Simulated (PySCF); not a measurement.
Frequency calculation of Ru$_{2}$H$_{6}$

System: Ru$_{2}$H$_{6}$.
Method: RKS-based PBE0, Ru def2-TZVP with ECP28, H def2-TZVP; non-relativistic Hamiltonian with a scalar-relativistic core potential; density fitting (PySCF 2.14.0).

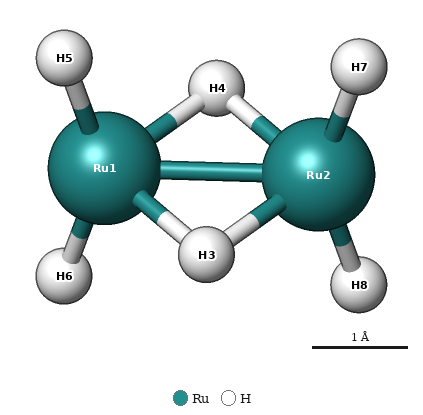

Fig. 1: The structure as given in the input (ball-and-stick view, seen at a tilt; atoms are numbered from 1 in the order of the input). Sticks mark near contacts. Bond lengths as drawn: H–Ru 1.63 to 1.70 Å and Ru–Ru 2.25 Å.

**The input**
```python
from pyscf import gto, scf, dft
mol = gto.M(atom='''
Ru     1.126011     0.000000     0.000000
Ru    -1.126011    -0.000000     0.000000
H     -0.000000     1.278435    -0.000000
H      0.000000    -1.278435     0.000000
H      1.553184    -0.000000     1.575582
H      1.553184    -0.000000    -1.575582
H     -1.553184     0.000000     1.575582
H     -1.553184     0.000000    -1.575582''',
    basis={'Ru': 'def2-TZVP', 'H': 'def2-TZVP'},
    ecp={'Ru': 'def2-TZVP'},
    charge=0, spin=0)
mf = dft.RKS(mol, xc='PBE0')
mf.grids.atom_grid = (75, 302)
aux = {'Ru': 'def2-universal-JKFIT', 'H': 'def2-universal-JKFIT'}
mf = mf.density_fit(auxbasis=aux)
mf.conv_tol = 1e-09
mf.diis_space = 10
mf.max_cycle = 60
mf.verbose = 4
mf.kernel()
```

The script is an equivalent of the set-up of the self-consistent field. The run itself was carried out by a driver, which started from the orbitals of the step before it where there was one and computed the further properties.

Machine: 4 threads of Arm Neoverse V1, 112 GiB of memory available, shared host.

Command:
```bash
OMP_NUM_THREADS=4 python axn.py task.json out
```

**What the program printed**
```
init E= -193.205690100141
  HOMO = -0.253708857596336  LUMO = -0.147009901495868  gap/eV = 2.90343
cycle= 1 E= -193.20569009957  delta_E= 5.71e-10  |g|= 5.49e-05  |ddm|= 4.42e-05
  HOMO = -0.253712477179676  LUMO = -0.147013746548854  gap/eV = 2.90342
cycle= 2 E= -193.205690089639  delta_E= 9.93e-09  |g|= 0.000228  |ddm|= 0.000177
  HOMO = -0.253710831853125  LUMO = -0.147011995270217  gap/eV = 2.90342
cycle= 3 E= -193.205690100155  delta_E= -1.05e-08  |g|= 1.04e-05  |ddm|= 0.000142
  HOMO = -0.253709935639415  LUMO = -0.147011041467119  gap/eV = 2.90342
cycle= 4 E= -193.205690100178  delta_E= -2.27e-11  |g|= 9.03e-08  |ddm|= 1.03e-05
  HOMO = -0.253709939217529  LUMO = -0.147011040974516  gap/eV = 2.90342
Extra cycle  E= -193.205690100178  delta_E= 5.68e-14  |g|= 1.01e-07  |ddm|= 2.14e-07
converged SCF energy = -193.205690100178
```

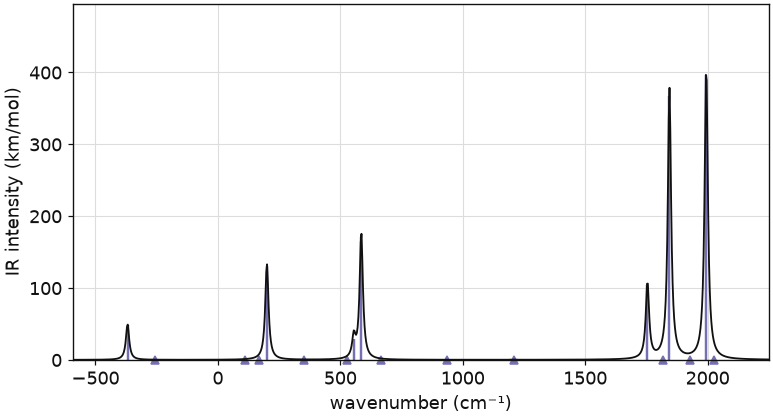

Fig. 2: Harmonic infrared spectrum, unscaled: sticks (degenerate modes added up, dark ones marked on the axis) with a Lorentzian envelope of 16 cm⁻¹ full width, scaled to the tallest stick; imaginary modes are drawn at negative wavenumbers. 18 modes from 369i to 2025 cm⁻¹, 2 imaginary beyond 8i (369i, 259i cm⁻¹): not a minimum. The strongest line is at 1994 cm⁻¹ (397 km/mol).

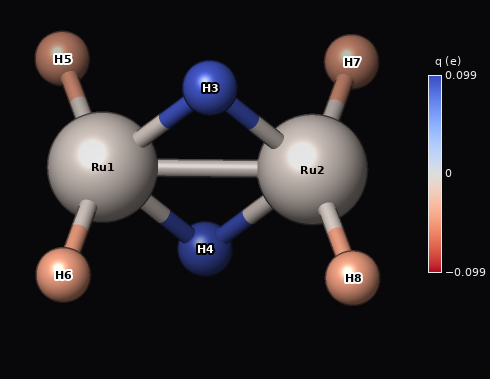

Fig. 3: Mulliken charges, as the colour of each atom (ball-and-stick view, seen at a tilt; atoms are numbered from 1 in the order of the input). By element: Ru −0.01 and H −0.04 to +0.09 e.

**Summary**

```csv
quantity,value
outcome,converged
total energy,−193.205690 hartree
HOMO,−6.90 eV
LUMO,−4.00 eV
zero-point energy,0.037973 hartree
dipole moment,0.00 D
"wavenumbers, lowest and highest",369i and 2025 cm⁻¹
wall time,74 s (CPU time 3.8 min)
peak memory,2.1 GiB
```
